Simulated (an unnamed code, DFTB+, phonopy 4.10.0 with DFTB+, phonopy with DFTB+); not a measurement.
# AgBi2 (Fm-3m): cheap methods against DFT phonons, part 2 of 3

What does a cheap method lose on the vibrations of AgBi2 (Fm-3m)?

unnamed code; DFT LDA, scalar-relativistic, plane waves, PAW (first level; the others are named where they enter).

So far. Step 2 (A probe with smearing): No gap opens on this mesh, so smearing is kept; the start stands at 5.0 GPa. Step 4 (Tight relaxation): The pressure is down to 8.8e-5 GPa, small enough for phonons.

The structure was built from a prototype and need not be the compound's stable phase.

### 5. Linear response in the unnamed code

Linear response needs no supercell and no finite shift, so it serves as the reference.

Input file input.yaml:

```yaml
crystal:
  lattice:
    - [-3.4484065726, 0.0, 3.4484065726]
    - [0.0, 3.4484065726, 3.4484065726]
    - [-3.4484065726, 3.4484065726, 0.0]
  atoms:
    - { symbol: Bi, position: [0.75, 0.75, 0.75] }
    - { symbol: Bi, position: [0.25, 0.25, 0.25] }
    - { symbol: Ag, position: [0.0, 0.0, 0.0] }
kpoints:
  mp_grid: { grid: [12, 12, 12] }
hamiltonian:
  xc: lda
scf:
  occupations: { method: methfessel_paxton, width: 0.15 }
output:
  eigenvalues: true
phonons:
  method: dfpt
  qmesh: [3, 3, 3]
  temperatures: { t_max: 1000, t_step: 50 }
  qpath:
    path:
      - [[0.0, 0.0, 0.0], [0.0, 0.5, 0.5], [0.0, 0.625, 0.375]]
      - [[-0.375, 0.375, 0.0], [0.0, 0.0, 0.0], [0.0, 0.5, 0.0], [-0.25, 0.5, 0.25], [0.0, 0.5, 0.5]]
    npoints: 12
```

The run is started by

```bash
dft run input.yaml --threads 2 --pin off --max-ram 5120MiB --backend cpu --events-out ev --progress --plain --runs-dir out
```

Numbers of over 12 decimals in the logs are rounded to 6 here.

The log of the run:

```text
[...]
Crystal: 3 atoms, lattice volume = 82.014 Å³
Basis set: ecut = 420 eV, 1639 PW (Γ), exchange–correlation on 72×72×72 points (8 copies of the dense FFT grid, shifted against one another)
Bands: 30, of which v1, the nominal top of the filled ones, is band 25 counted from 1 (24 counted from 0)
Symmetry: 48 space group operations
k-points: 72 of 1728
[...]
SCF iter   1: F=—  HF=-31629.743382 eV  |F-HF|=—  |Δ(HF+E_count)|=         —  Δρ=9.44e-3  dr2=7.05e-2  ethr=1.77e-3  ⟨swp⟩=5.9  Hψ=8580  notcnv=0
[...]
SCF iter   8: F=-31629.727902 eV  HF=-31629.727902 eV  |F-HF|=3.64e-12  |Δ(HF+E_count)|=  1.46e-10  S|Δr|=    0.00e0  Δρ=3.69e-8  dr2=1.12e-12  ethr=1.00e-12  ⟨swp⟩=9.6  Hψ=12534  notcnv=0
SCF 1 converged in 8 iterations: F = -31629.727902 eV  dr2 = 1.12e-12
[...]
phonons: the bands overlap, so this run is a metal and interpolates without the dipole-dipole term. If the crystal is really an insulator or semiconductor, its LO-TO splitting is missing
NSCF: frozen V_eff on 72 k-points
WARN: eigensolver did not converge (k=36): 1 band(s) unlocked after 20 sweeps at ethr=1.87e-12 eV (storage-precision floor; scheduled 1.00e-12 eV) (lowest unlocked band 29, counted from 0; max residual 8.50e-6 eV among the unlocked bands, 8.50e-6 eV over every band; other slots of this pass that fall short are told together in one closing line; warning suppressed until the next SCF loop or pass starts)
WARN: eigensolver did not converge in 4 slots of this pass, the one above among them; of largest residual over every band (k=39): 1 band(s) unlocked (lowest unlocked band 29, counted from 0; max residual 1.57e-4 eV among the unlocked bands, 1.57e-4 eV over every band); of lowest unlocked band (k=36): band 29
[...]
DFPT response loops at q = (0, 0, 0) (fractional): preconditioner auto → Kerker (q_TF=auto, 2.504 Å⁻¹) (partly filled bands, converged f_vac=0.042); β = 1.00, the filter's whole step (`scf.mixing.beta` (0.50) is not read by the response loops under this deck's `scf.mixing.preconditioner`; to damp them name `kerker` or `kerker_dos`, under which they read `scf.mixing.beta`, and type it under 1.00, their step now; both keys bind the ground state too); Broyden in place of MSR1
[...]
phonons.qmesh, q = [0.0000, 0.0000, 0.3333]: its response loops start from zero, take more passes and end by a threshold: the memory limit or budget leaves too little room for the subspace of the ground state's own states beside the solves, or none could be made (phonons.method)
[...]
SCF converged after 8 iterations
[...]
Free energy (F): -31629.727902 eV
[...]
Internal energy: -31629.726597 eV  (E = F + TS)
E sigma→0 (E₀):  -31629.727576 eV
Entropy (-TS):   -0.001306 eV (-0.435 meV/atom)
Fermi energy:    12.260506 eV
[...]
--- Band table (eV; the first three rows and the last of 72) ---
  k-point 0: bands = [... 21 lower, 11.6158, 11.6158, 11.6158, 13.3428, 13.3428, 13.3428, 14.4120, 15.6329, ... 1 higher]
  k-point 1: bands = [... 21 lower, 11.2577, 11.5368, 11.5368, 12.8754, 13.2716, 13.2716, 15.0907, 15.7594, ... 1 higher]
  k-point 2: bands = [... 21 lower, 10.5026, 11.3390, 11.3390, 12.3445, 13.0699, 13.0699, 15.3694, 16.1446, ... 1 higher]
  k-point 71: bands = [... 21 lower, 7.3477, 8.3931, 11.4911, 11.4911, 15.3841, 15.9699, 16.3968, 16.6363, ... 1 higher]
--- Phonons (Γ-DFPT): 2 representative perturbations + reference (Σ response iterations 6) ---
  ASR residual: 5.194e-5 → 0.000e0 eV/Å²; symmetrization residual: 1.172e-4 eV/Å²
  ASR residual per site (eV/Å²): 4.90e-5 4.90e-5 5.19e-5
  Γ frequencies (cm⁻¹): 0.00 0.00 0.00 79.47 79.47 79.47 104.71 104.71 104.71
--- Phonons (arbitrary-q DFPT): 4 irreducible q on the 3×3×3 mesh ---
  q = [0.0000, 0.0000, 0.0000] (star 1, of the zone-centre solve; hermiticity 6.78e-5, symmetrization 1.98e-12): -0.00 0.00 0.00 79.47 79.47 79.47 104.71 104.71 104.71
  q = [0.0000, 0.0000, 0.3333] (star 8, 2 solved perturbations on 936 of 1728 k-point pairs; hermiticity 1.83e-5, symmetrization 1.82e-10): 32.89 32.89 65.50 71.13 72.05 72.05 111.36 111.36 112.47
  q = [0.0000, 0.3333, 0.3333] (star 6, 4 solved perturbations in 1608 linear systems a pass and spin channel, the states on 510 of 1728 k-point pairs; hermiticity 4.45e-5, symmetrization 1.47e-10): 34.11 34.11 60.77 60.77 69.90 77.05 103.09 105.84 105.84
[...]
sum rule: each row above includes the acoustic sum rule's correction from the zone centre's row sums; it moved no ω² by more than (0.36 cm⁻¹)²
  mesh force constants: q→R imaginary residual 1.32e-16; ASR residual 5.194e-5 → 0.000e0 eV/Å²; symmetrization residual 2.220e-15 eV/Å²
  interpolated dispersion: 74 rows × 9 modes
  density of states and harmonic sums: on the 18×18×18 q-mesh, interpolated from the force constants of a 3×3×3 supercell (no non-analytic term)
  largest difference from the sums on the solved wave vectors: F 4.28e-2 eV, S 5.22e-5 and C_V 9.35e-6 eV/K
  zero-point energy: 0.041844 eV/cell   skipped modes (ω ≤ 0): 5, of them read as no rigid motion or as one in doubt: 2 (2.058e-3 modes/cell left out, lowest -0.96 cm⁻¹)   left out of the sums: 2.86e-4 of the cell's modes: C_V's classical limit lies that fraction below 3 k_B per atom; for a crystal, a wire or a layer, F and S can be off by more, and a phonons.interpolated_qmesh denser along its periods is the remedy for the sampling
```

It took 13 min on 2 threads of AMD EPYC 9R45, shared host; peak memory 3.5 GiB; 25 min of CPU time.

Numbers from this step:

- sum-rule residual before enforcement: 5.19e-5 eV/Å²
- lowest frequency on the path: -1.200 cm⁻¹
- share of modes beyond 3i cm⁻¹ on the dense interpolated mesh: 0
- mean frequency: 75 cm⁻¹
- Debye temperature (second moment): 149 K
- logarithmic mean frequency: 68.6 cm⁻¹
- highest optical zone-centre mode (no LO-TO term): 104.7 cm⁻¹
- lowest optical zone-centre mode: 79.47 cm⁻¹
- lowest mode on the q mesh (acoustic ones at the zone centre apart): 32.89 cm⁻¹
- zero-point energy per atom: 13.95 meV
- heat capacity at 300 K: 24.63 J/(mol atoms K)
- vibrational entropy at 300 K: 52.83 J/(mol atoms K)

Frequencies (cm⁻¹) at each irreducible wavevector; negative means imaginary. Frequencies by wavevector:

| q (fractions) | star | mode 1 | mode 2 | mode 3 | mode 4 | mode 5 | mode 6 | mode 7 | mode 8 | mode 9 |
| --- | --- | --- | --- | --- | --- | --- | --- | --- | --- | --- |
| 0 0 0 | 1 | 0 | 0 | 0 | 79.47 | 79.47 | 79.47 | 104.7 | 104.7 | 104.7 |
| 0 0 0.3333 | 8 | 32.89 | 32.89 | 65.5 | 71.13 | 72.05 | 72.05 | 111.4 | 111.4 | 112.5 |
| 0 0.3333 0.3333 | 6 | 34.11 | 34.11 | 60.77 | 60.77 | 69.9 | 77.05 | 103.1 | 105.8 | 105.8 |
| 0 0.3333 -0.3333 | 12 | 44.85 | 45.89 | 56.23 | 58.8 | 64.76 | 88.74 | 108.1 | 111.4 | 112.5 |

No LO-TO term; unit eigenvectors of the mass-weighted matrix. The modes at Γ (shares of kinetic energy by element, %):

| mode | frequency (cm⁻¹) | symmetry | Bi % | Ag % |
| --- | --- | --- | --- | --- |
| 1 | 0.0 | T1u | 79 | 21 |
| 2 | 0.0 | T1u | 79 | 21 |
| 3 | 0.0 | T1u | 79 | 21 |
| 4 | 79.5 | T2g | 100 | 0 |
| 5 | 79.5 | T2g | 100 | 0 |
| 6 | 79.5 | T2g | 100 | 0 |
| 7 | 104.7 | T1u | 21 | 79 |
| 8 | 104.7 | T1u | 21 | 79 |
| 9 | 104.7 | T1u | 21 | 79 |

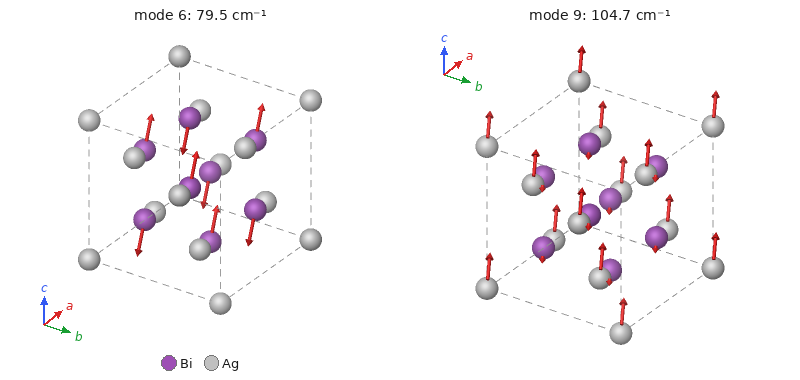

Displacement patterns of modes 6 and 9 at Γ; arrows are exaggerated. Some periodic images of atoms are drawn too.

The lowest mode on the 3×3×3 mesh, acoustic ones at Γ apart, lies at 33 cm⁻¹.

### 6. Displaced cells, DFTB+ GFN1-xTB

Moving one atom of a 3×3×3 supercell by 0.03 Å and reading all forces gives a row of force constants; symmetry keeps the number of cells small. Extended tight binding keeps a minimal basis and fitted matrix elements, to save cost against DFT; its parameters were fitted to molecules.

This step: GFN1-xTB tight binding, periodic (DFTB+ 25.1).

Input file forces.py:

```python
import os
import numpy as np
from ase.io import read, write
from ase.units import Rydberg
from ase.calculators.dftb import Dftb
from glob import glob

def calculator(label):
    return Dftb(label=label, directory=label, kpts={'size': (4, 4, 4), 'gamma': True}, Hamiltonian_='xTB', Hamiltonian_Method='GFN1-xTB', Hamiltonian_SCCTolerance=1e-8, Hamiltonian_MaxSCCIterations=200, Hamiltonian_Filling='Fermi { Temperature [K] = 1160 }', Hamiltonian_Mixer='Broyden { MixingParameter = 0.1 }')

forces = []
for name in sorted(glob('POSCAR-*')):
    atoms = read(name, format='vasp')
    atoms.calc = calculator(name.replace('POSCAR', 'disp'))
    forces.append(atoms.get_forces())
    print(name, 'energy', round(atoms.get_potential_energy(), 6), 'eV  largest force', round(float(abs(forces[-1]).max()), 5), 'eV/A', flush=True)
np.save('forces.npy', np.array(forces))
```

Input file POSCAR:

```
Bi Ag
 1.0000000000000000
    -3.4484065725621988    0.0000000000000000    3.4484065725621988
    -0.0000000000000000    3.4484065725621988    3.4484065725621988
    -3.4484065725621988    3.4484065725621988    0.0000000000000000
 Bi  Ag 
   2   1
Direct
  0.7500000000000001  0.7500000000000001  0.7500000000000002
  0.2500000000000000  0.2500000000000000  0.2500000000000000
  0.0000000000000000 -0.0000000000000000  0.0000000000000000
```

Input file displace.py:

```python
import phonopy
from phonopy.interface.calculator import read_crystal_structure, write_supercells_with_displacements
cell, info = read_crystal_structure('POSCAR', interface_mode='vasp')
ph = phonopy.Phonopy(cell, supercell_matrix=[3, 3, 3], primitive_matrix='P')
ph.generate_displacements(distance=0.03)
write_supercells_with_displacements('vasp', ph.supercell, ph.supercells_with_displacements)
ph.save('phonopy_disp.yaml')
print(len(ph.supercells_with_displacements), 'displaced supercells of', len(ph.supercell), 'atoms')
```

The run is started by

```bash
python displace.py
OMP_NUM_THREADS=2 python forces.py
```

The log of the run:

```text
POSCAR-001 energy -6114.962683 eV  largest force 0.08717 eV/A
POSCAR-002 energy -6114.962507 eV  largest force 0.09415 eV/A
```

The largest force components lie between 0.087 and 0.094 eV/Å.

### 7. Force constants by phonopy, DFTB+ GFN1-xTB

Forces over shifts give the constants, symmetry fills in the rest, and the drift of the forces is removed so that the acoustic modes vanish at Γ. Only wavevectors that fit the supercell are exact.

Input file phonons.py:

```python
import numpy as np
import phonopy

ph = phonopy.load('phonopy_disp.yaml', produce_fc=False, is_nac=False)
f = np.load('forces.npy')
ph.forces = f - f.mean(axis=1, keepdims=True)
ph.produce_force_constants()
ph.symmetrize_force_constants()
ph.run_mesh([3, 3, 3], is_gamma_center=True)
m = ph.get_mesh_dict()
for q, w, x in zip(m['qpoints'], m['weights'], m['frequencies']):
    print('q', np.round(q, 4), 'weight', w, 'THz', np.round(x, 3))
ph.run_mesh([15, 15, 15], is_gamma_center=True)
ph.run_thermal_properties(temperatures=[100, 300], cutoff_frequency=0.05)
for t, F, S, C in zip(*ph.thermal_properties.thermal_properties):
    print(f'T {t:.0f} K  F {F:.3f} kJ/mol  S {S:.3f} J/K/mol  Cv {C:.3f} J/K/mol')
```

The run is started by

```bash
python phonons.py
```

The log of the run:

```text
<dir> DeprecationWarning: get_mesh_dict() is deprecated. Use the mesh property to access the Mesh result object; its qpoints, weights, frequencies, eigenvectors, and group_velocities attributes replace the dict keys.
  m = ph.get_mesh_dict()
q [0. 0. 0.] weight 1 THz [-0.    -0.     0.     2.354  2.354  2.354  3.058  3.058  3.058]
q [0.3333 0.     0.    ] weight 8 THz [0.878 0.878 1.946 1.946 2.045 2.451 3.479 3.479 3.822]
q [0.3333 0.3333 0.    ] weight 6 THz [1.048 1.048 1.529 1.529 2.279 2.6   3.386 3.45  3.45 ]
q [-0.3333  0.3333  0.    ] weight 12 THz [1.247 1.424 1.44  1.831 2.047 2.878 3.688 3.693 3.809]
T 100 K  F 0.557 kJ/mol  S 78.026 J/K/mol  Cv 66.111 J/K/mol
T 300 K  F -24.121 kJ/mol  S 155.973 J/K/mol  Cv 73.495 J/K/mol
```

Worked out from the results:

| Item | Value |
| --- | --- |
| share of modes beyond 3i cm⁻¹ on the dense interpolated mesh | 0.0036 |
| lowest frequency on the path | -9.363 cm⁻¹ |
| highest optical zone-centre mode (no LO-TO term) | 102.0 cm⁻¹ |
| lowest optical zone-centre mode | 78.51 cm⁻¹ |
| lowest mode on the q mesh (acoustic ones at the zone centre apart) | 29.29 cm⁻¹ |

No LO-TO term; unit eigenvectors of the mass-weighted matrix. The modes at Γ (shares of kinetic energy by element, %):

| mode | frequency (cm⁻¹) | symmetry | Bi % | Ag % |
| --- | --- | --- | --- | --- |
| 1 | 0.0 | T1u | 79 | 21 |
| 2 | 0.0 | T1u | 79 | 21 |
| 3 | 0.0 | T1u | 79 | 21 |
| 4 | 78.5 | T2g | 100 | 0 |
| 5 | 78.5 | T2g | 100 | 0 |
| 6 | 78.5 | T2g | 100 | 0 |
| 7 | 102.0 | T1u | 21 | 79 |
| 8 | 102.0 | T1u | 21 | 79 |
| 9 | 102.0 | T1u | 21 | 79 |

Frequencies (cm⁻¹) at each irreducible wavevector; negative means imaginary. Frequencies by wavevector:

| q (fractions) | star | mode 1 | mode 2 | mode 3 | mode 4 | mode 5 | mode 6 | mode 7 | mode 8 | mode 9 |
| --- | --- | --- | --- | --- | --- | --- | --- | --- | --- | --- |
| 0 0 0 | 1 | 0 | 0 | 0 | 78.51 | 78.51 | 78.51 | 102 | 102 | 102 |
| 0.3333 0 0 | 8 | 29.29 | 29.29 | 64.92 | 64.92 | 68.23 | 81.76 | 116.1 | 116.1 | 127.5 |
| 0.3333 0.3333 0 | 6 | 34.97 | 34.97 | 51.01 | 51.01 | 76.03 | 86.73 | 113 | 115.1 | 115.1 |
| -0.3333 0.3333 0 | 12 | 41.6 | 47.49 | 48.03 | 61.06 | 68.27 | 96 | 123 | 123.2 | 127 |

Phonopy, no LO-TO term. The phonon branches at the labelled points (cm⁻¹):

| point | branch 1 | branch 2 | branch 3 | branch 4 | branch 5 | branch 6 | branch 7 | branch 8 | branch 9 |
| --- | --- | --- | --- | --- | --- | --- | --- | --- | --- |
| Γ | 0 | 0 | 0 | 78 | 78 | 78 | 102 | 102 | 102 |
| X | 33 | 33 | 56 | 56 | 64 | 96 | 114 | 118 | 118 |
| U | 40 | 44 | 50 | 62 | 65 | 96 | 120 | 122 | 126 |
| jump to K | 40 | 44 | 50 | 62 | 65 | 96 | 120 | 122 | 126 |
| Γ | 0 | 0 | 0 | 78 | 78 | 78 | 102 | 102 | 102 |
| L | 36 | 36 | 66 | 66 | 66 | 103 | 120 | 120 | 130 |
| W | 40 | 50 | 50 | 59 | 62 | 95 | 124 | 124 | 126 |
| X | 33 | 33 | 56 | 56 | 64 | 96 | 114 | 118 | 118 |

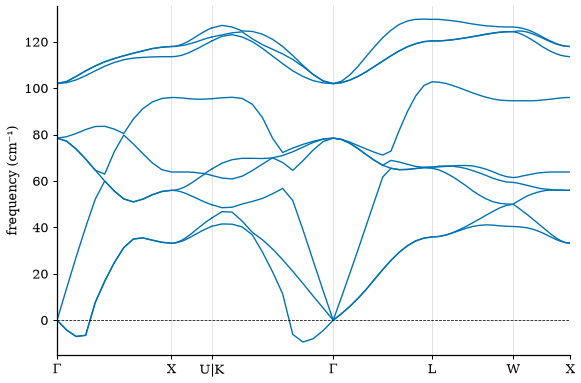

Phonon branches along the path.

The phonon density of states has structure finer than the step of the table below, so its rows give means over 10 cm⁻¹, whole bins alone (the curve runs from -18.3 to 144 cm⁻¹). Peaks (cm⁻¹: height): Ag 39.8: 0.0428, 121.3: 0.174; Bi 39.8: 0.116, 65.2: 0.150, 95.8: 0.0950, 121.3: 0.0635.

Phonopy on the run's constants, 15x15x15 mesh, Gaussian sigma 2.0 cm-1. Phonon density of states against wavenumber; means over each step; values in 1/cm⁻¹/cell:

| wavenumber (cm⁻¹) | Ag | Bi |
| --- | --- | --- |
| -10 | 4.1e-4 | 0.00154 |
| 0 | 5.0e-4 | 0.00185 |
| 10 | 0.00160 | 0.00566 |
| 20 | 0.00366 | 0.0120 |
| 30 | 0.0112 | 0.0328 |
| 40 | 0.0317 | 0.0876 |
| 50 | 0.0128 | 0.0634 |
| 60 | 0.00893 | 0.117 |
| 70 | 0.00437 | 0.100 |
| 80 | 0.00183 | 0.0247 |
| 90 | 0.00127 | 0.0370 |
| 100 | 0.00269 | 0.0381 |
| 110 | 0.0381 | 0.0128 |
| 120 | 0.143 | 0.0504 |
| 130 | 0.0377 | 0.0148 |

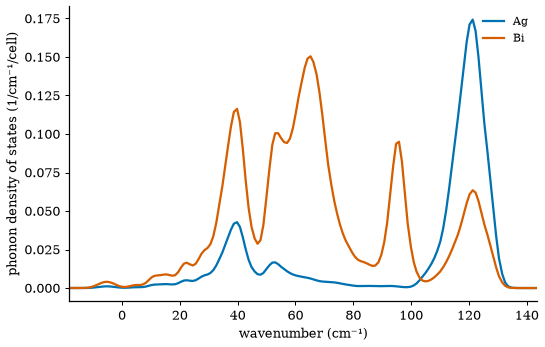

Phonon density of states, plotted against wavenumber.

The thermal lines of the log leave the imaginary modes out and are not taken as results.

The top of the spectrum, reached at another wavevector, goes from 114 cm⁻¹ in the first level to 130 cm⁻¹ in the same cell, which was relaxed with LDA and not with GFN1-xTB.

### 8. Side by side: unnamed-code LDA and DFTB+ GFN1-xTB

Modes are matched by rank at each shared wavevector, so modes of unlike symmetry can be paired where their order differs.

Numbers from this step:

| Item | Value |
| --- | --- |
| root-mean-square difference | 7.35 cm⁻¹ |
| largest difference | 15.03 cm⁻¹ |
| root-mean-square difference on the path | 8.2 cm⁻¹ |
| largest difference on the path | 17.1 cm⁻¹ |

The 12 of 33 modes that differ most. Frequencies side by side:

| q (reciprocal lattice) | mode | unnamed-code LDA (cm⁻¹) | DFTB+ GFN1-xTB (cm⁻¹) |
| --- | --- | --- | --- |
| 0 0 0.3333 | 6 | 72.05 | 81.76 |
| 0 0 0.3333 | 9 | 112.5 | 127.5 |
| 0 0.3333 0.3333 | 3 | 60.77 | 51.01 |
| 0 0.3333 0.3333 | 4 | 60.77 | 51.01 |
| 0 0.3333 0.3333 | 6 | 77.05 | 86.73 |
| 0 0.3333 0.3333 | 7 | 103.1 | 113 |
| 0 0.3333 0.3333 | 8 | 105.8 | 115.1 |
| 0 0.3333 0.3333 | 9 | 105.8 | 115.1 |
| 0 0.3333 -0.3333 | 3 | 56.23 | 48.03 |
| 0 0.3333 -0.3333 | 7 | 108.1 | 123 |
| 0 0.3333 -0.3333 | 8 | 111.4 | 123.2 |
| 0 0.3333 -0.3333 | 9 | 112.5 | 127 |

Lines: unnamed-code LDA. The phonon branches at the labelled points (cm⁻¹):

| point | branch 1 | branch 2 | branch 3 | branch 4 | branch 5 | branch 6 | branch 7 | branch 8 | branch 9 |
| --- | --- | --- | --- | --- | --- | --- | --- | --- | --- |
| Γ | 0 | 0 | 0 | 80 | 80 | 80 | 105 | 105 | 105 |
| X | 44 | 44 | 52 | 52 | 58 | 91 | 98 | 105 | 105 |
| U | 46 | 48 | 52 | 58 | 61 | 90 | 105 | 110 | 111 |
| K | 46 | 48 | 52 | 58 | 61 | 90 | 105 | 110 | 111 |
| Γ | 0 | 0 | 0 | 80 | 80 | 80 | 105 | 105 | 105 |
| L | 42 | 42 | 62 | 71 | 71 | 88 | 111 | 114 | 114 |
| W | 48 | 48 | 53 | 57 | 58 | 89 | 108 | 108 | 114 |
| X | 44 | 44 | 52 | 52 | 58 | 91 | 98 | 105 | 105 |

The same for DFTB+ GFN1-xTB:

(Unchanged from step 7.)

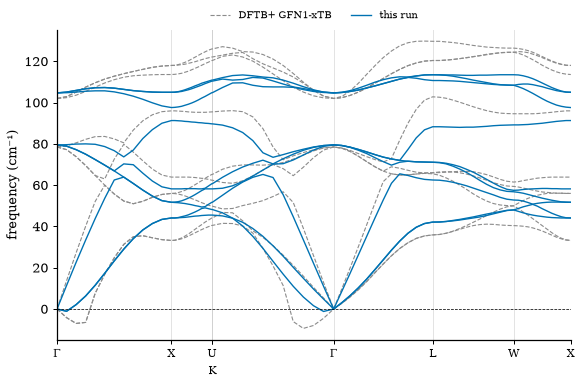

Phonon branches along the path; dashed: DFTB+ GFN1-xTB.

Differences on the mesh leave out the acoustic modes at Γ and count each listed wavevector once.

The largest difference on the solved modes is 15.0 cm⁻¹, 13 % of the first level's highest frequency, between 112 and 128 cm⁻¹ as paired by rank.

### 9. Relaxing the cell, DFTB+ GFN1-xTB

A level has its own equilibrium cell, which is sought here; levels that aren't relaxed below take the first one's cell. 

Input file relax.py:

```python
import os
import numpy as np
from ase.io import read, write
from ase.units import Rydberg
from ase.calculators.dftb import Dftb
from ase.constraints import FixSymmetry
from ase.optimize import BFGS
from ase.filters import FrechetCellFilter

def calculator(label):
    return Dftb(label=label, directory=label, kpts={'size': (12, 12, 12), 'gamma': True}, Hamiltonian_='xTB', Hamiltonian_Method='GFN1-xTB', Hamiltonian_SCCTolerance=1e-8, Hamiltonian_MaxSCCIterations=200, Hamiltonian_Filling='Fermi { Temperature [K] = 1160 }', Hamiltonian_Mixer='Broyden { MixingParameter = 0.1 }')

atoms = read('POSCAR')
atoms.set_constraint(FixSymmetry(atoms))
atoms.calc = calculator('relax')
opt = BFGS(FrechetCellFilter(atoms), trajectory='relax.traj')
if not opt.run(fmax=0.002, steps=60):
    raise RuntimeError('relaxation not converged')
print('cell', atoms.cell.cellpar().round(4), 'volume per atom', round(atoms.get_volume() / len(atoms), 4))
atoms.set_constraint()
if not os.environ.get('OMPI_COMM_WORLD_RANK', '0').strip('0'):
    write('POSCAR_relaxed', atoms, format='vasp', direct=True, parallel=False)
```

POSCAR is that of step 6.

The run is started by

```bash
OMP_NUM_THREADS=2 python relax.py
```

The log of the run:

```text
[clock times left out]
Step          Energy          fmax
BFGS:    0     -226.480166        0.423460
BFGS:    1     -226.486385        0.304633
BFGS:    2     -226.492732        0.011006
BFGS:    3     -226.492706        0.000332
cell [ 4.9129  4.9129  4.9129 60.     60.     60.    ] volume per atom 27.9498
```

The steps of the relaxation:

| step | energy less that of the first step (eV) | volume (Å³) |
| --- | --- | --- |
| 1 | 0.0000 | 82.01 |
| 2 | -0.0062 | 82.51 |
| 3 | -0.0126 | 83.80 |
| 4 | -0.0125 | 83.85 |

| conventional cell, symmetrised | before | after | change |
| --- | --- | --- | --- |
| a (Å) | 6.897 | 6.948 | +0.7 % |
| b (Å) | 6.897 | 6.948 | +0.7 % |
| c (Å) | 6.897 | 6.948 | +0.7 % |
| volume (Å³/atom) | 27.34 | 27.95 | +2.2 % |

The relaxed structure:

```xyz
3
Lattice="-3.4739 0.0000 3.4739 0.0000 3.4739 3.4739 -3.4739 3.4739 0.0000" Properties=species:S:1:pos:R:3 pbc="T T T"
Bi   -5.2109    5.2109    5.2109
Bi   -1.7370    1.7370    1.7370
Ag    0.0000    0.0000    0.0000
```

Numbers from this step:

* volume per atom: 27.95 Å³

Its volume is 2.2 % above that of the first level.

### 10. Forces on displaced supercells, DFTB+ GFN1-xTB (own cell)

forces.py is that of step 6.

Input file POSCAR:

```
Bi Ag
 1.0000000000000000
    -3.4739492000000007    0.0000000000000000    3.4739492000000012
     0.0000000000000000    3.4739492000000012    3.4739492000000007
    -3.4739492000000007    3.4739492000000012    0.0000000000000000
 Bi  Ag 
   2   1
Direct
  0.7500000000000000  0.7500000000000000  0.7500000000000000
  0.2500000000000000  0.2500000000000000  0.2500000000000000
  0.0000000000000000  0.0000000000000000 -0.0000000000000000
```

displace.py is that of step 6.

The run is started by

```bash
python displace.py
OMP_NUM_THREADS=2 python forces.py
```

The log of the run:

```text
POSCAR-001 energy -6115.301408 eV  largest force 0.07863 eV/A
POSCAR-002 energy -6115.301213 eV  largest force 0.08659 eV/A
```

The largest force components lie between 0.079 and 0.087 eV/Å.

(Part 2 of 3 ends here.)

[Host names and launcher messages were left out of these logs when they were recorded.]

[Logs are printed without paths, hosts, clocks, repeated set-up lines and the standing remarks that a program may print on its own settings, such as how far it seeks lower states.]

[Hosts, paths, dates, database ids (printed as entryN), source tags and the programs' standing remarks are cut or masked in the printed files.]
